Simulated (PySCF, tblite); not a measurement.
# C₄H₁₁BrOSi₂: geometry, infrared bands and NMR shifts

What infrared bands and NMR shifts should C₄H₁₁BrOSi₂ (`CC(C)(C=O)[SiH2][SiH2]Br`) show?

The runs use tblite 0.8.0 and PySCF 2.14.0, with density-fitted response routines of our own; the level of theory stands in each step. All values are computed, except where a source is named. Atoms count from 0, in the outputs and in this text.

## Step 1: The molecule as given

19 atoms, charge 0, multiplicity 1; geometry from: force field or distance geometry start.

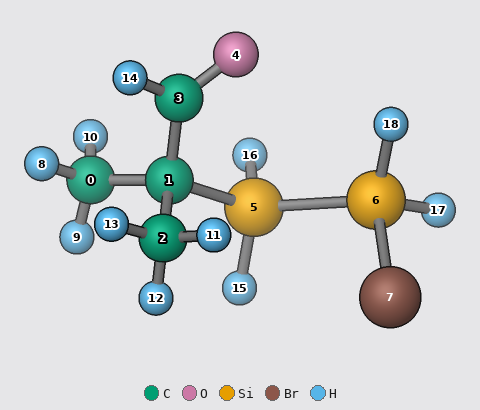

The starting geometry (carbon teal, oxygen pink, silicon amber, bromine brown, hydrogen blue), atoms numbered.

## Step 2: Relaxing the molecule with GFN2-xTB

Job settings and geometry (Å):

```
{"job": {"kind": "relax", "xc": "GFN2-xTB", "basis": "xTB"}, "charge": 0, "multiplicity": 1}
C     -1.975900    -0.229800    -0.842000
C     -0.674200    -0.241800    -0.036700
C     -0.066200    -1.671400    -0.101200
C     -1.062600    -0.003900     1.420300
O     -0.607400     0.871700     2.152800
Si     0.542100     1.093600    -0.700000
Si     2.472100     1.262200     0.551700
Br     3.746700    -0.531700     0.237900
H     -2.689800    -0.978800    -0.468300
H     -1.810300    -0.439900    -1.897700
H     -2.488200     0.745100    -0.774200
H      0.784400    -1.785800     0.561400
H      0.238600    -1.918600    -1.112400
H     -0.805000    -2.421600     0.205700
H     -1.809700    -0.709900     1.840900
H      0.875700     0.736700    -2.093300
H     -0.171600     2.400400    -0.759100
H      3.258800     2.432600     0.105100
H      2.232700     1.400100     2.020200
```

Started as:

```bash
OMP_NUM_THREADS=1 python probes_run.py task.json out
```

This one command runs all jobs of the session in turn.

The program printed:

```text
step      E/eV     max force
  0    -702.06689    2.102
  1    -702.10647    2.489
  2    -702.15247    0.407
  3    -702.16974    0.476
  4    -702.19462    0.507
  5    -702.20941    0.427
  6    -702.21921    0.202
  7    -702.22319    0.166
  8    -702.22767    0.231
  9    -702.23244    0.270
 10    -702.23840    0.230
 11    -702.24319    0.125
 12    -702.24639    0.101
 13    -702.24859    0.149
 14    -702.25056    0.169
 15    -702.25270    0.142
 16    -702.25473    0.105
 17    -702.25624    0.087
 18    -702.25729    0.074
 19    -702.25817    0.069
 20    -702.25906    0.058
 21    -702.26000    0.063
 22    -702.26087    0.063
 23    -702.26153    0.060
 24    -702.26201    0.044
 25    -702.26243    0.047
 26    -702.26286    0.064
 27    -702.26324    0.066
 28    -702.26352    0.047
 29    -702.26373    0.033
 30    -702.26392    0.033
 31    -702.26414    0.052
 32    -702.26435    0.056
 33    -702.26452    0.041
 34    -702.26465    0.026
 35    -702.26477    0.032
 36    -702.26489    0.042
 37    -702.26502    0.039
 38    -702.26513    0.027
 39    -702.26524    0.029
 40    -702.26533    0.027
 41    -702.26543    0.022
 42    -702.26551    0.023
 43    -702.26560    0.027
 44    -702.26569    0.028
 45    -702.26577    0.026
 46    -702.26585    0.024
 47    -702.26594    0.030
 48    -702.26604    0.039
 49    -702.26616    0.040
 50    -702.26627    0.033
 51    -702.26635    0.024
 52    -702.26640    0.021
 53    -702.26645    0.023
 54    -702.26653    0.030
 55    -702.26664    0.038
 56    -702.26680    0.040
 57    -702.26694    0.030
 58    -702.26702    0.016
 59    -702.26707    0.014
 60    -702.26710    0.015
 61    -702.26714    0.014
 62    -702.26717    0.014
 63    -702.26721    0.015
 64    -702.26727    0.025
 65    -702.26735    0.031
 66    -702.26745    0.031
 67    -702.26757    0.035
 68    -702.26766    0.025
 69    -702.26772    0.023
 70    -702.26776    0.023
 71    -702.26781    0.021
 72    -702.26788    0.028
 73    -702.26799    0.028
 74    -702.26814    0.038
 75    -702.26829    0.041
 76    -702.26843    0.029
 77    -702.26855    0.028
 78    -702.26871    0.038
 79    -702.26899    0.047
 80    -702.26941    0.059
 81    -702.26990    0.054
 82    -702.27035    0.043
 83    -702.27071    0.037
 84    -702.27090    0.053
 85    -702.27108    0.053
 86    -702.27131    0.030
 87    -702.27153    0.033
 88    -702.27189    0.043
 89    -702.27233    0.066
 90    -702.27300    0.071
 91    -702.27431    0.063
 92    -702.27396    0.127
 93    -702.27558    0.083
 94    -702.27611    0.069
 95    -702.27686    0.064
 96    -702.27772    0.067
 97    -702.27891    0.066
 98    -702.27972    0.096
 99    -702.28040    0.040
100    -702.28082    0.035
101    -702.28106    0.037
102    -702.28125    0.047
103    -702.28147    0.041
104    -702.28189    0.042
105    -702.28223    0.043
106    -702.28268    0.051
107    -702.28315    0.043
108    -702.28369    0.051
109    -702.28437    0.066
110    -702.28520    0.076
111    -702.28597    0.073
112    -702.28635    0.075
113    -702.28406    0.220
114    -702.28766    0.063
115    -702.28828    0.059
116    -702.28851    0.370
117    -702.29090    0.042
118    -702.29192    0.051
119    -702.29022    0.451
120    -702.29360    0.045
121    -702.29436    0.076
122    -702.29210    0.523
123    -702.29581    0.056
124    -702.29660    0.095
125    -702.29507    0.532
126    -702.29886    0.100
127    -702.30008    0.115
128    -702.30087    0.596
129    -702.30476    0.081
130    -702.30694    0.111
131    -702.30880    0.682
132    -702.31384    0.115
133    -702.31653    0.113
134    -702.31571    0.688
135    -702.32281    0.106
136    -702.32534    0.101
137    -702.32551    0.626
138    -702.33131    0.090
139    -702.33301    0.088
140    -702.33639    0.214
141    -702.33821    0.137
142    -702.34089    0.094
143    -702.34362    0.091
144    -702.34707    0.128
145    -702.35045    0.184
146    -702.35508    0.184
147    -702.36078    0.254
148    -702.36672    0.226
149    -702.37156    0.341
150    -702.37894    0.176
151    -702.38602    0.224
152    -702.39045    0.123
153    -702.39530    0.124
154    -702.40011    0.130
155    -702.40357    0.283
156    -702.40660    0.151
157    -702.40885    0.133
158    -702.41056    0.093
159    -702.41188    0.083
160    -702.41420    0.093
161    -702.41687    0.109
162    -702.41889    0.130
163    -702.42072    0.103
164    -702.42252    0.082
165    -702.42460    0.086
166    -702.42582    0.067
167    -702.42693    0.106
168    -702.42765    0.114
169    -702.42834    0.112
170    -702.42890    0.089
171    -702.42938    0.075
172    -702.42987    0.064
173    -702.43043    0.063
174    -702.43099    0.054
175    -702.43144    0.058
176    -702.43180    0.068
177    -702.43217    0.073
178    -702.43256    0.062
179    -702.43288    0.041
180    -702.43308    0.033
181    -702.43323    0.031
182    -702.43342    0.026
183    -702.43362    0.028
184    -702.43378    0.022
185    -702.43387    0.015
186    -702.43392    0.014
187    -702.43397    0.014
188    -702.43403    0.016
189    -702.43410    0.018
190    -702.43418    0.019
191    -702.43425    0.019
192    -702.43433    0.021
193    -702.43439    0.019
194    -702.43445    0.014
195    -702.43451    0.016
196    -702.43457    0.017
197    -702.43463    0.020
198    -702.43469    0.017
199    -702.43475    0.015
200    -702.43482    0.017
201    -702.43489    0.025
202    -702.43495    0.026
203    -702.43501    0.016
204    -702.43506    0.014
205    -702.43510    0.016
206    -702.43516    0.024
207    -702.43524    0.027
208    -702.43532    0.020
209    -702.43539    0.016
210    -702.43543    0.013
211    -702.43545    0.015
212    -702.43547    0.013
213    -702.43550    0.016
214    -702.43553    0.018
215    -702.43557    0.015
216    -702.43559    0.016
217    -702.43562    0.013
218    -702.43563    0.012
219    -702.43565    0.012
220    -702.43567    0.010
221    -702.43568    0.008
```

It took 6.3 s on 1 thread of Intel Xeon at 2.50GHz, shared host; peak memory 0.18 GiB.

The steps of the relaxation: (not every step is listed)

| step | energy from step 0 (eV) | largest force (eV/Å) |
| --- | --- | --- |
| 0 | 0.0000 | 2.1023 |
| 1 | -0.0396 | 2.4887 |
| 2 | -0.0856 | 0.4070 |
| 3 | -0.1029 | 0.4763 |
| 4 | -0.1277 | 0.5073 |
| 5 | -0.1425 | 0.4275 |
| 6 | -0.1523 | 0.2020 |
| 7 | -0.1563 | 0.1659 |
| 8 | -0.1608 | 0.2307 |
| 28 | -0.1966 | 0.0471 |
| 48 | -0.1992 | 0.0394 |
| 68 | -0.2008 | 0.0249 |
| 88 | -0.2050 | 0.0430 |
| 108 | -0.2168 | 0.0511 |
| 128 | -0.2340 | 0.5959 |
| 148 | -0.2998 | 0.2260 |
| 168 | -0.3608 | 0.1144 |
| 188 | -0.3671 | 0.0156 |
| 208 | -0.3684 | 0.0203 |
| 216 | -0.3687 | 0.0165 |
| 217 | -0.3687 | 0.0128 |
| 218 | -0.3687 | 0.0119 |
| 219 | -0.3688 | 0.0123 |
| 220 | -0.3688 | 0.0100 |
| 221 | -0.3688 | 0.0075 |

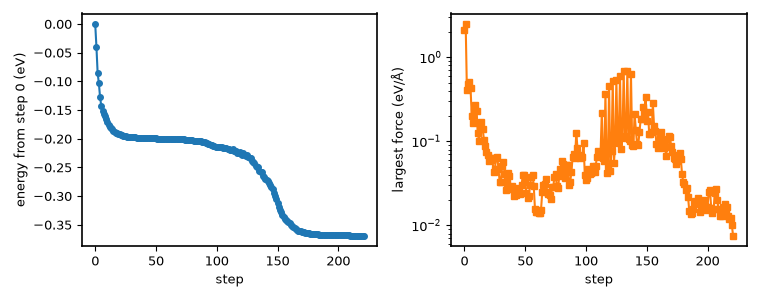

Energy and force, step by step.

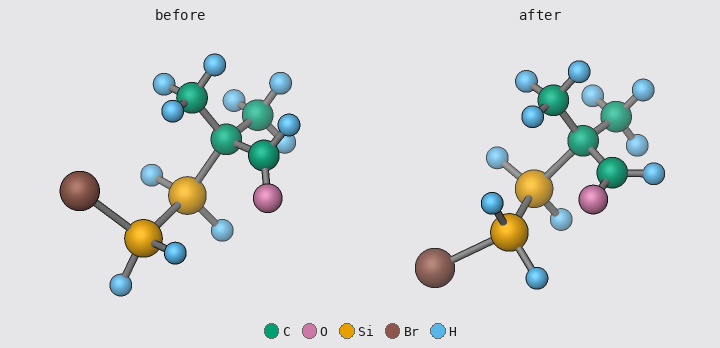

Before and after, at one scale.

Distances of close pairs at the start and the end, largest changes first:

| bond | before (Å) | after (Å) | change (Å) |
| --- | --- | --- | --- |
| C1–C3 | 1.527 | 1.466 | -0.061 |
| Si6–Br7 | 2.223 | 2.268 | +0.045 |
| Si6–H18 | 1.494 | 1.458 | -0.036 |
| Si6–H17 | 1.479 | 1.455 | -0.024 |
| C1–Si5 | 1.924 | 1.947 | +0.023 |
| C1–C2 | 1.555 | 1.532 | -0.023 |
| Si5–H16 | 1.490 | 1.471 | -0.020 |
| C0–H10 | 1.103 | 1.088 | -0.016 |

The end geometry stands in the next job.

## Step 3: Vibrational analysis with GFN2-xTB

Job settings and geometry (Å):

```
{"job": {"kind": "ir", "xc": "GFN2-xTB", "basis": "xTB"}, "charge": 0, "multiplicity": 1}
C     -2.047586    -0.270779    -0.805450
C     -0.723664    -0.276389    -0.061395
C     -0.167164    -1.699929     0.046527
C     -0.820175     0.342224     1.263945
O      0.137448     0.562731     1.984255
Si     0.639274     0.814601    -0.923108
Si     2.208602     1.033597     0.766417
Br     4.071707     1.641195    -0.374867
H     -2.787871    -0.889199    -0.296991
H     -1.914755    -0.663341    -1.810765
H     -2.442295     0.739682    -0.887122
H      0.725399    -1.730712     0.667000
H      0.078378    -2.089296    -0.939238
H     -0.912239    -2.358391     0.494183
H     -1.820771     0.680236     1.585327
H      0.977906     0.108882    -2.164578
H     -0.015202     2.069561    -1.322128
H      2.106500     2.170089     1.669432
H      2.696705    -0.175512     1.419537
```

The program printed:

```text
mode    cm-1     km/mol
  1      47.9      1.97
  2      85.7      8.36
  3     103.4      5.85
  4     104.5     11.82
  5     177.9     24.19
  6     187.7      7.60
  7     200.2      1.79
  8     214.5      2.94
  9     226.0      7.31
 10     283.9     32.01
 11     321.7     15.05
 12     338.0     33.67
 13     352.7     18.12
 14     363.8     22.67
 15     431.2      6.87
 16     472.8     32.76
 17     551.3     23.43
 18     575.7     26.53
 19     600.4     45.61
 20     648.7    528.08
 21     728.8     54.83
 22     740.7    162.28
 23     793.0    330.93
 24     796.2    132.12
 25     855.7     73.53
 26     931.0     15.23
 27     977.3      1.88
 28     996.9     27.94
 29    1027.6      3.65
 30    1145.0     36.76
 31    1191.2     28.31
 32    1253.5     12.11
 33    1365.2      7.89
 34    1409.5      8.79
 35    1426.7      2.75
 36    1488.9      3.58
 37    1500.9      3.11
 38    1506.4      6.01
 39    1511.0      7.56
 40    1666.6    287.32
 41    2204.4    258.54
 42    2234.0    131.97
 43    2277.5    261.38
 44    2309.6    197.80
 45    2801.3    110.04
 46    2997.5      4.02
 47    3000.5     66.20
 48    3025.2      8.47
 49    3031.0     36.77
 50    3038.1     18.57
 51    3041.5     20.42
```

It took 3.3 s on 1 thread of Intel Xeon at 2.50GHz, shared host; peak memory 0.18 GiB.

Which atoms move in the most intense modes:

| cm⁻¹ | km/mol | atoms |
| --- | --- | --- |
| 649 | 528.1 | H16 34 %, H15 24 %, Si5 11 % |
| 741 | 162.3 | H18 48 %, H17 27 % |
| 793 | 330.9 | H17 60 %, H18 34 % |
| 796 | 132.1 | H15 47 %, H16 43 % |
| 1667 | 287.3 | C3 61 %, O4 37 % |
| 2204 | 258.5 | H16 89 % |
| 2278 | 261.4 | H18 94 % |
| 2310 | 197.8 | H17 95 % |

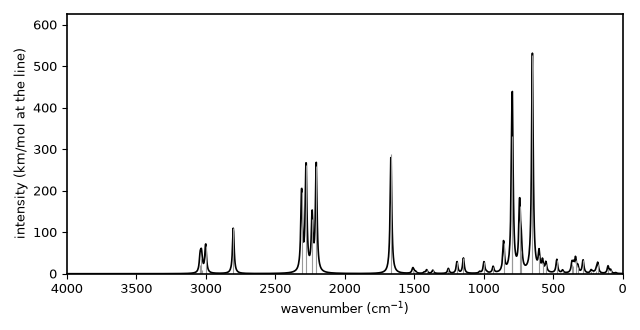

The infrared spectrum from these modes, unscaled. Lines are broadened to a width of 14 cm⁻¹ (Lorentzian).

(Continued in part 2 of 2.)
